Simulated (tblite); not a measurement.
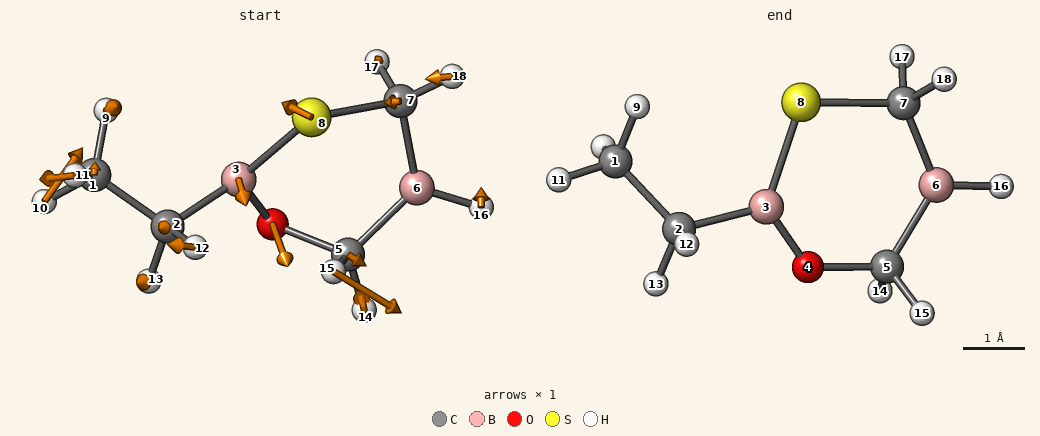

The structure of C4H10B2OS before (left) and after (right) a relaxation, at one scale. The orange arrows give the displacements, at their true length.

The picture is a ball-and-stick view, seen at a tilt.

These are results of GFN2-xTB geometry optimisation, gas phase in tblite, not measurements. 

Q: Summarise the run.

A: H15 moves most after the best rigid fit: 1.45 Å. By element the largest moves are H 1.45 Å, O 1.25 Å, S 0.73 Å, B 0.63 Å, C 0.38 Å. Among the contacts that change: B3–O4 1.467 → 1.328 Å, B3–S8 1.889 → 1.818 Å, C1–C2 1.486 → 1.530 Å, B6–C7 1.600 → 1.557 Å. Bond angles that change, for instance: B3–O4–C5 103.6° → 129.6°, B6–C7–S8 104.5° → 118.2°, H17–C7–H18 114.6° → 105.3°. Groups turn about O4–C5 by about 85°, C5–B6 by about 50°, C7–S8 by about 50°. After 112 geometry steps the energy has fallen by 41.2 kcal/mol. Cost: 0.67 s on 1 thread of Arm Neoverse V2 (shared host).
